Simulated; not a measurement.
# Mg2B: a trial structure relaxed, part 4 of 4

Where does Mg2B go from the start given, cubic Laves (C15) type (Fd-3m, No. 227)?

DFT PBE, scalar-relativistic, plane waves, PAW. The steps go on from the part before.

## (8) Probe: one point at the start (the lower structure)

input.yaml

```yaml
crystal:
  lattice:
    - [-2.9701547628, 2.9701547628, 2.6198898504]
    - [2.9701547628, -2.9701547628, 2.6198898504]
    - [2.9701547628, 2.9701547628, -2.6198898504]
  atoms:
    - { symbol: Mg, position: [0.3023971652, 0.1610339887, 0.4634311539] }
    - { symbol: Mg, position: [0.8389660113, 0.3023971652, 0.1413631766] }
    - { symbol: Mg, position: [0.6976028348, 0.8389660113, 0.5365688461] }
    - { symbol: Mg, position: [0.1610339887, 0.6976028348, 0.8586368234] }
    - { symbol: B, position: [0.3389136547, 0.3389136547, 0.0] }
    - { symbol: B, position: [0.6610863453, 0.6610863453, 0.0] }
basis:
  ecutwfc: 420
kpoints:
  mp_grid: { grid: [4, 4, 4] }
hamiltonian:
  xc: pbe
scf:
  occupations: { method: gaussian, width: 0.1 }
  lower_state_search: "off"
output:
  forces: true
  stress: true
  eigenvalues: true
```

The run is started by

```bash
$ dft run input.yaml --threads 1 --pin off --max-ram 2560MiB --backend cpu --events-out ev --progress --plain --runs-dir out
```

The log of the run, cut to the lines that bear on the results:

```text
Warning: RAYON_NUM_THREADS=1 ignored (pool sized by the plan → 1); use --threads N
[...]
Pseudopotentials: kind: paw
Pseudopotential: Mg, paw, valence charge 10, recommended cutoff 420 eV (normal), Mg.paw
Pseudopotential: B, paw, valence charge 3, recommended cutoff 420 eV (normal), B.paw
Functional definition: PBE
[...]
Crystal: 6 atoms, lattice volume = 92.449 Å³
[...]
  atom   3  Mg    -0.04262712    -0.03901167    -0.00000000
  atom   4  Mg    -0.03901167     0.04262712     0.00000000
  atom   5  B     -0.00000000    -0.00000000     0.26494842
  atom   6  B      0.00000000    -0.00000000    -0.26494842
[...]
--- Stress (GPa, compression-positive) ---
        0.413419       0.000000       0.000000
       -0.000000       0.413419       0.000000
        0.000000       0.000000      -0.414252
  P = ⅓ Tr σ = 0.1375 GPa (1.375 kbar)
--- Band table (eV; the first three rows and the last of 14) ---
[...]
```

It took 1.1 s on 1 thread of Intel Xeon 6975P-C (Granite Rapids), shared host; peak memory 0.38 GiB.

From the probe: pressure 0.1 GPa, largest force 0.26 eV/Å, gap on this mesh none (metal). The gap decides the next run's mesh: 10×10×10 points.

## (9) The relaxation (the lower structure)

Changes to input.yaml since step 8:

```diff
@@ -15,3 +15,3 @@
 kpoints:
-  mp_grid: { grid: [4, 4, 4] }
+  mp_grid: { grid: [10, 10, 10] }
 hamiltonian:
@@ -20,3 +20,2 @@
   occupations: { method: gaussian, width: 0.1 }
-  lower_state_search: "off"
 output:
@@ -25 +24,6 @@
   eigenvalues: true
+relax:
+  adjacent_minimum: "off"
+  f_tol: 0.01
+  max_steps: 80
+  cell: { stress_tol: 0.05 }
```

The run is started by

```bash
$ dft run input.yaml --threads 1 --pin off --max-ram 2560MiB --backend cpu --events-out ev --progress --plain --runs-dir out
```

The log of the run:

```text
Warning: RAYON_NUM_THREADS=1 ignored (pool sized by the plan → 1); use --threads N
[... 9 set-up lines as earlier in the session ...]
Crystal: 6 atoms, lattice volume = 92.449 Å³
Basis set: ecut = 420 eV, 1829 PW (Γ), exchange–correlation on 72×72×72 points (8 copies of the dense FFT grid, shifted against one another)
Bands: 29, of which v1, the nominal top of the filled ones, is band 23 counted from 1 (22 counted from 0)
Symmetry: 8 space group operations
Space group: I4/m (ITA 87), of the structure as read, at distance tolerance 4.5e-5 Å
k-points: 144 of 1000
[... 8 set-up lines as earlier in the session ...]
SCF iter   1: F=—  HF=-8005.432306 eV  |F-HF|=—  |Δ(HF+E_count)|=         —  Δρ=4.24e-3  dr2=5.45e-2  ethr=1.77e-3  ⟨swp⟩=5.9  Hψ=18769  notcnv=0
preconditioner: auto → Kerker (q_TF=auto, 2.429 Å⁻¹)  [metal: Δε(μ)=0.012 eV  Ē_g=6.919 eV  σ=0.100 eV  W_gap=0.07  n_scr=18 (ndim 8)  ℏωp=14.5 eV  f_vac=0.000  D(μ)=1.37/eV (n_scr^D=12)]
SCF iter   2: F=—  HF=-8005.423560 eV  |F-HF|=—  |Δ(HF+E_count)|=   8.75e-3  Δρ=2.53e-3  dr2=1.99e-2  ethr=1.19e-4  ⟨swp⟩=1.0  Hψ=5331  notcnv=0
SCF iter   3: F=—  HF=-8005.418671 eV  |F-HF|=—  |Δ(HF+E_count)|=   4.89e-3  Δρ=6.62e-4  dr2=8.70e-4  ethr=4.33e-5  ⟨swp⟩=2.0  Hψ=4725  notcnv=0
SCF iter   4: F=—  HF=-8005.418416 eV  |F-HF|=—  |Δ(HF+E_count)|=   2.55e-4  Δρ=2.14e-4  dr2=2.45e-5  ethr=1.89e-6  ⟨swp⟩=3.0  Hψ=7420  notcnv=0
SCF iter   5: F=—  HF=-8005.418401 eV  |F-HF|=—  |Δ(HF+E_count)|=   1.50e-5  Δρ=5.89e-5  dr2=3.30e-6  ethr=5.32e-8  ⟨swp⟩=2.0  Hψ=6877  notcnv=0
SCF iter   6: F=—  HF=-8005.418401 eV  |F-HF|=—  |Δ(HF+E_count)|=   5.61e-7  Δρ=1.49e-5  dr2=1.78e-7  ethr=7.17e-9  ⟨swp⟩=2.0  Hψ=7276  notcnv=0
SCF iter   7: F=-8005.418401 eV  HF=-8005.418401 eV  |F-HF|=2.54e-9  |Δ(HF+E_count)|=   7.13e-8  Δρ=2.52e-6  dr2=7.74e-9  ethr=2.17e-10  ⟨swp⟩=8.1  Hψ=17126  notcnv=0
SCF 1 converged in 7 iterations: F = -8005.418401 eV  dr2 = 7.74e-9
relax step   1: F+E_penalty+E_count = -8005.41840073 eV  Δ(F+E_penalty+E_count) = +0.000e0 eV  max|allowed force component| = 4.086e-2 eV/Å  Δτ_max = 0.0000 Å  P = +0.060 GPa  Ω = 92.449 Å³  (7 SCF iters, dr2 threshold 1.00e-7 eV, accepted)
Crystal: 6 atoms, lattice volume = 92.632 Å³
[... 2 set-up lines as earlier in the session ...]
iter 1 solved again at ethr=1.19e-7 eV; its pass at ethr=3.10e-3 eV (dr2=5.46e-5 eV) is discarded
SCF iter   1: F=—  HF=-8005.418445 eV  |F-HF|=—  |Δ(HF+E_count)|=         —  Δρ=1.59e-4  dr2=5.08e-5  ethr=1.19e-7  ⟨swp⟩=2.0  Hψ=19119  notcnv=0
preconditioner: auto → Kerker (q_TF=auto, 2.428 Å⁻¹)  [metal: Δε(μ)=0.014 eV  Ē_g=6.879 eV  σ=0.100 eV  W_gap=0.08  n_scr=18 (ndim 8)  ℏωp=14.4 eV  f_vac=0.000  D(μ)=1.49/eV (n_scr^D=12)]
SCF iter   2: F=—  HF=-8005.418446 eV  |F-HF|=—  |Δ(HF+E_count)|=   1.66e-7  Δρ=9.11e-5  dr2=1.80e-5  ethr=1.11e-7  ⟨swp⟩=1.0  Hψ=4182  notcnv=0
SCF iter   3: F=—  HF=-8005.418440 eV  |F-HF|=—  |Δ(HF+E_count)|=   5.20e-6  Δρ=1.59e-5  dr2=3.30e-7  ethr=3.92e-8  ⟨swp⟩=2.0  Hψ=5041  notcnv=0
SCF iter   4: F=-8005.418440 eV  HF=-8005.418440 eV  |F-HF|=1.70e-8  |Δ(HF+E_count)|=   7.30e-8  Δρ=3.13e-6  dr2=2.51e-8  ethr=2.27e-10  ⟨swp⟩=5.0  Hψ=17112  notcnv=0
SCF 2 converged in 4 iterations: F = -8005.418440 eV  dr2 = 2.51e-8
relax step   2: F+E_penalty+E_count = -8005.41844032 eV  Δ(F+E_penalty+E_count) = -3.960e-5 eV  max|allowed force component| = 2.601e-2 eV/Å  Δτ_max = 0.0012 Å  P = -0.043 GPa  Ω = 92.632 Å³  energy of the carried Pulay correction = -6.070e-5 eV  (4 SCF iters, dr2 threshold 1.04e-7 eV, accepted)
Crystal: 6 atoms, lattice volume = 92.604 Å³
iter 1 solved again at ethr=5.99e-8 eV; its pass at ethr=3.10e-3 eV (dr2=2.76e-5 eV) is discarded
SCF iter   1: F=—  HF=-8005.418491 eV  |F-HF|=—  |Δ(HF+E_count)|=         —  Δρ=1.47e-4  dr2=2.81e-5  ethr=5.99e-8  ⟨swp⟩=2.3  Hψ=16806  notcnv=0
preconditioner: auto → Kerker (q_TF=auto, 2.428 Å⁻¹)  [metal: Δε(μ)=0.010 eV  Ē_g=6.881 eV  σ=0.100 eV  W_gap=0.06  n_scr=18 (ndim 8)  ℏωp=14.4 eV  f_vac=0.000  D(μ)=1.50/eV (n_scr^D=12)]
SCF iter   2: F=—  HF=-8005.418495 eV  |F-HF|=—  |Δ(HF+E_count)|=   3.84e-6  Δρ=8.27e-5  dr2=9.34e-6  ethr=5.99e-8  ⟨swp⟩=1.6  Hψ=4342  notcnv=0
SCF iter   3: F=—  HF=-8005.418492 eV  |F-HF|=—  |Δ(HF+E_count)|=   2.98e-6  Δρ=1.02e-5  dr2=2.46e-7  ethr=2.03e-8  ⟨swp⟩=2.0  Hψ=5180  notcnv=0
SCF iter   4: F=-8005.418492 eV  HF=-8005.418492 eV  |F-HF|=1.22e-8  |Δ(HF+E_count)|=   5.94e-8  Δρ=3.33e-6  dr2=1.87e-8  ethr=9.19e-11  ⟨swp⟩=5.2  Hψ=16795  notcnv=0
SCF 3 converged in 4 iterations: F = -8005.418492 eV  dr2 = 1.87e-8
relax step   3: F+E_penalty+E_count = -8005.41849153 eV  Δ(F+E_penalty+E_count) = -5.121e-5 eV  max|allowed force component| = 1.500e-3 eV/Å  Δτ_max = 0.0013 Å  P = -0.006 GPa  Ω = 92.604 Å³  energy of the carried Pulay correction = -5.164e-5 eV  (4 SCF iters, dr2 threshold 4.23e-8 eV, accepted)
[... 1 set-up line as earlier in the session ...]
iter 1 solved again at ethr=5.26e-9 eV; its pass at ethr=3.10e-3 eV (dr2=2.42e-6 eV) is discarded
SCF iter   1: F=—  HF=-8005.418523 eV  |F-HF|=—  |Δ(HF+E_count)|=         —  Δρ=3.88e-6  dr2=2.02e-8  ethr=5.26e-9  ⟨swp⟩=3.4  Hψ=31281  notcnv=0
preconditioner: auto → Kerker (q_TF=auto, 2.428 Å⁻¹)  [metal: Δε(μ)=0.009 eV  Ē_g=6.881 eV  σ=0.100 eV  W_gap=0.05  n_scr=18 (ndim 8)  ℏωp=14.4 eV  f_vac=0.000  D(μ)=1.50/eV (n_scr^D=12)]
SCF iter   2: F=—  HF=-8005.418533 eV  |F-HF|=—  |Δ(HF+E_count)|=   1.01e-5  Δρ=2.26e-6  dr2=9.41e-9  ethr=4.40e-11  ⟨swp⟩=2.0  Hψ=7164  notcnv=0
SCF iter   3: F=—  HF=-8005.418533 eV  |F-HF|=—  |Δ(HF+E_count)|=   1.72e-9  Δρ=7.06e-7  dr2=1.22e-9  ethr=2.05e-11  ⟨swp⟩=2.0  Hψ=4525  notcnv=0
SCF iter   4: F=-8005.418533 eV  HF=-8005.418533 eV  |F-HF|=1.46e-11  |Δ(HF+E_count)|=  3.43e-10  Δρ=1.40e-7  dr2=7.84e-12  ethr=1.00e-12  ⟨swp⟩=3.3  Hψ=16587  notcnv=0
SCF 4 converged in 4 iterations: F = -8005.418533 eV  dr2 = 7.84e-12
relax step   4: F+E_penalty+E_count = -8005.41853275 eV  Δ(F+E_penalty+E_count) = -4.122e-5 eV  max|allowed force component| = 1.437e-3 eV/Å  Δτ_max = 0.0000 Å  P = -0.005 GPa  Ω = 92.604 Å³  stress off target by 2.11e-2 GPa  SCF on the basis re-selected at this cell (its energy is not comparable with the rows above)  (4 SCF iters)
basis re-selected at this cell: Δ(F+E_penalty+E_count) = -4.122e-5 eV, ΔP = +0.001 GPa vs the last step (what re-selecting the basis moved, of the pressure what is left beyond the Pulay correction that the steps carried, after the strain that the cell walked since its last selection, with what the two solves' SCF thresholds leave and, on support functions, any second-order correction that the steps lacked; it is no measure of the basis error at this ecutwfc). This SCF's stress stands 2.11e-2 GPa from its target on what of the cell is left free (relax.cell.stress_tol is 5.00e-2 GPa) and its largest allowed force component is 1.44e-3 eV/Å (relax.f_tol is 1.00e-2 eV/Å): within both
SCF converged after 4 iterations
Free energy (F): -8005.418533 eV
Harris-Foulkes:  -8005.418533 eV  (|F-HF|=1.46e-11)
Internal energy: -8005.411029 eV  (E = F + TS)
E sigma→0 (E₀):  -8005.414781 eV
Entropy (-TS):   -0.007504 eV (-1.251 meV/atom)
Fermi energy:    7.188534 eV
--- Per-component energies (eV) ---
  E_band       = -1346.294721
  E_kinetic    = 393.062359
  E_local      = -6285.006855  (includes V_loc(G=0)·N_el)
  E_nonlocal   = 405.833225
  E_hartree    = 2239.112673
  E_xc         = -178.325588
  E_vxc        = -223.507995  (∫ρ·V_xc dr)
  E_paw        = -1325.480029  (= ΣΔE_a)
  E_vpaw       = -114.900870  (= ΣTr[D̂ρ^β])
  E_aug_tail   = -0.000018  (compensation charges beyond the density's cutoff)
  E_ewald      = -3254.606795
  E_smearing   = -0.007504  (= −TS)
  E_closure    = -0.000000  (closes the sum)
  Σ components = -8005.418533   (vs F -8005.418533, Δ=0.00e0)
--- Forces (eV/Å), atoms counted from 1 ---
  atom   1  Mg    -0.00016322    -0.00114068     0.00000000
  atom   2  Mg    -0.00114068     0.00016322     0.00000000
  atom   3  Mg     0.00016322     0.00114068     0.00000000
  atom   4  Mg     0.00114068    -0.00016322    -0.00000000
  atom   5  B      0.00000000     0.00000000     0.00143697
  atom   6  B     -0.00000000     0.00000000    -0.00143697
  max |Σ_I F_I| component: 3.47e-18 eV/Å
--- Stress (GPa, compression-positive) ---
        0.003166      -0.000000       0.000000
        0.000000       0.003166       0.000000
        0.000000       0.000000      -0.021060
  P = ⅓ Tr σ = -0.0049 GPa (-0.049 kbar)
--- Band table (eV; the first three rows and the last of 144) ---
  k-point 0: bands = ["-68.4744", "-68.4689", "-68.4667", "-68.4667", "-35.2836", "-35.2588", "-35.2552", "-35.2552", "-35.2363", "-35.2363", "-35.2017", "-35.2004", "-35.1966", "-35.1912", "-35.1912", "-35.1766", "-2.7462", "2.8613", "4.0297", "4.5764", "4.5764", "6.3802", "6.8621", "6.8621", "7.7629", "9.0573", "9.3980", "9.3980", "10.1279"]
  k-point 1: bands = ["-68.4742", "-68.4690", "-68.4668", "-68.4666", "-35.2828", "-35.2618", "-35.2554", "-35.2525", "-35.2365", "-35.2363", "-35.2015", "-35.2002", "-35.1966", "-35.1914", "-35.1913", "-35.1770", "-2.6923", "2.7079", "3.9354", "4.3666", "4.6049", "6.4956", "6.6939", "7.0788", "7.8510", "9.1243", "9.3726", "9.6883", "10.6413"]
  k-point 2: bands = ["-68.4738", "-68.4694", "-68.4670", "-68.4664", "-35.2802", "-35.2657", "-35.2561", "-35.2494", "-35.2371", "-35.2364", "-35.2010", "-35.1996", "-35.1966", "-35.1919", "-35.1912", "-35.1782", "-2.5395", "2.2885", "3.7278", "3.9773", "4.6796", "6.3683", "6.7573", "7.6460", "7.9600", "8.9829", "10.1355", "10.2032", "11.5692"]
  k-point 143: bands = ["-68.4706", "-68.4706", "-68.4697", "-68.4658", "-35.2828", "-35.2582", "-35.2582", "-35.2516", "-35.2460", "-35.2296", "-35.2096", "-35.1971", "-35.1971", "-35.1881", "-35.1881", "-35.1774", "-1.5350", "2.3798", "2.3798", "2.4991", "3.4285", "4.0420", "9.0903", "9.1910", "9.1910", "10.3808", "10.6570", "10.6570", "12.0552"]
--- Relaxed structure (3 steps of the walk, 3 accepted, 1 SCFs on fresh bases) ---
  F+E_penalty+E_count = -8005.41853275 eV   max|allowed force component| = 1.437e-3 eV/Å   (the final SCF, on the basis selected at the relaxed cell)
  cell:  # Å, volume = 92.6044 Å³
    - [-2.9723831680448116, 2.9723831680448116, 2.6203665164142564]
    - [2.9723831680448116, -2.9723831680448116, 2.6203665164142564]
    - [2.9723831680448116, 2.9723831680448116, -2.6203665164142564]
  atoms:
    - { symbol: Mg, position: [0.30262419213701525, 0.16099846912682986, 0.4636226612638451] }
    - { symbol: Mg, position: [0.8390015308731702, 0.3026241921370151, 0.14162572301018542] }
    - { symbol: Mg, position: [0.6973758078629847, 0.8390015308731702, 0.536377338736155] }
    - { symbol: Mg, position: [0.16099846912682989, 0.6973758078629848, 0.8583742769898147] }
    - { symbol: B, position: [0.33928860443462266, 0.33928860443462266, 3.0419351264808953e-21] }
    - { symbol: B, position: [0.6607113955653773, 0.6607113955653773, 3.0419351264808983e-21] }
```

Run time: 32 s. Hardware: 1 thread of Intel Xeon 6975P-C (Granite Rapids), shared host; peak memory 0.61 GiB.

Step by step:

```
step  energy from step 1 (eV/cell)  largest force component (eV/Å)  pressure (GPa)  volume (Å³)
   1                        0.0000                          0.0409            0.06        92.45
   2                        0.0000                          0.0260           -0.04        92.63
   3                       -0.0001                          0.0015           -0.01        92.60
   4                       -0.0001                          0.0014            0.00        92.60
```

Step 1 is the start. Step 4 repeats the geometry before it on a plane-wave basis chosen anew for that cell, so its energy need not be comparable with the rows above.

Lengths and angles in the start's conventional setting:

|  | before | after | change |
| --- | --- | --- | --- |
| a (Å) | 5.940 | 5.945 | +0.1 % |
| b (Å) | 5.940 | 5.945 | +0.1 % |
| c (Å) | 5.240 | 5.241 | 0.0 % |
| volume (Å³/atom) | 15.41 | 15.43 | +0.2 % |
| shortest distance (Å) | 1.688 | 1.684 | -0.2 % |
| space group (0.01 Å) | I4/m | I4/m | same |

Forces and stress were held to the start's 8 operations: a distortion of lower symmetry was not tested.

## (10) Changed: preconditioner kerker_dos

input.yaml

```yaml
crystal:
  lattice:
    - [-2.972383168, 2.972383168, 2.6203665164]
    - [2.972383168, -2.972383168, 2.6203665164]
    - [2.972383168, 2.972383168, -2.6203665164]
  atoms:
    - { symbol: Mg, position: [0.3026241921, 0.1609984691, 0.4636226613] }
    - { symbol: Mg, position: [0.8390015309, 0.3026241921, 0.141625723] }
    - { symbol: Mg, position: [0.6973758079, 0.8390015309, 0.5363773387] }
    - { symbol: Mg, position: [0.1609984691, 0.6973758079, 0.858374277] }
    - { symbol: B, position: [0.3392886044, 0.3392886044, 0.0] }
    - { symbol: B, position: [0.6607113956, 0.6607113956, 0.0] }
basis:
  ecutwfc: 420
kpoints:
  mp_grid: { grid: [10, 10, 10] }
hamiltonian:
  xc: pbe
scf:
  occupations: { method: gaussian, width: 0.1 }
  mixing: { preconditioner: kerker_dos }
output:
  forces: true
  eigenvalues: true
  stress: true
```

The run is started by

```bash
$ dft run input.yaml --threads 1 --pin off --max-ram 2560MiB --backend cpu --events-out ev --progress --plain --runs-dir out
```

The log of the run, cut to the lines that bear on the results:

```text
Warning: RAYON_NUM_THREADS=1 ignored (pool sized by the plan → 1); use --threads N
[...]
[... 4 set-up lines as earlier in the session ...]
[...]
Crystal: 6 atoms, lattice volume = 92.604 Å³
[...]
  atom   3  Mg     0.00018390     0.00114127     0.00000000
  atom   4  Mg     0.00114127    -0.00018390    -0.00000000
  atom   5  B     -0.00000000     0.00000000     0.00139543
  atom   6  B      0.00000000     0.00000000    -0.00139543
[...]
--- Stress (GPa, compression-positive) ---
        0.003251       0.000000       0.000000
       -0.000000       0.003251       0.000000
        0.000000       0.000000      -0.020943
  P = ⅓ Tr σ = -0.0048 GPa (-0.048 kbar)
--- Band table (eV; the first three rows and the last of 144) ---
[...]
```

Run time: 7.6 s. Hardware: 1 thread of Intel Xeon 6975P-C (Granite Rapids), shared host; peak memory 0.55 GiB.

| run | ending | energy change | pressure (GPa) | gap (eV) | force (eV/Å) | cycles | time |
| --- | --- | --- | --- | --- | --- | --- | --- |
| step 9 | converged | 0 | 0.0 | 0.00 | 0.00 | - | 32 s |
| variant | converged | 0.0 meV/atom | 0.0 | 0.00 | 0.00 | 6 | 7.6 s |

With the changed mixing the energy agrees within 0.5 meV/atom.

## (11) Results

The summary covers parts 1 to 4.

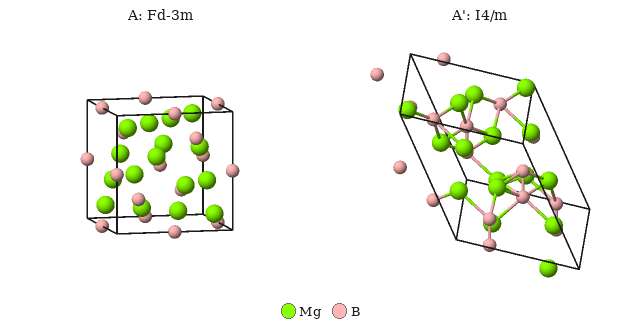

The relaxed structures, one cell each, at one scale.

Formation energies count from the elements, computed with the same settings in runs not shown here.

Rows marked E are candidates relaxed earlier by the same steps.

| candidate | start | space group at the end | atoms | volume (Å³/atom) | energy above the lowest (meV/atom) | gap on the mesh (eV) | formation energy (eV/atom) |
| --- | --- | --- | --- | --- | --- | --- | --- |
| A' | from a rattle test | I4/m | 6 | 15.43 | 0.0 | 0.00 | +0.270 |
| E1 | CaC2 type (I4/mmm, No. 139) | I4/mmm | 3 | 15.70 | 260.4 | 0.00 | +0.530 |
| A | cubic Laves (C15) type (Fd-3m, No. 227) | Fd-3m | 6 | 18.82 | 1086.3 | 0.00 | +1.356 |

**Reading.** The lowest is A', in I4/m; E1 follows 260 meV/atom higher. Other structures, not tried here, may lie lower. The lowest formation energy here, +0.27 eV/atom, is positive, so the elements lie lower than the structures tried; another structure of the compound can lie lower.
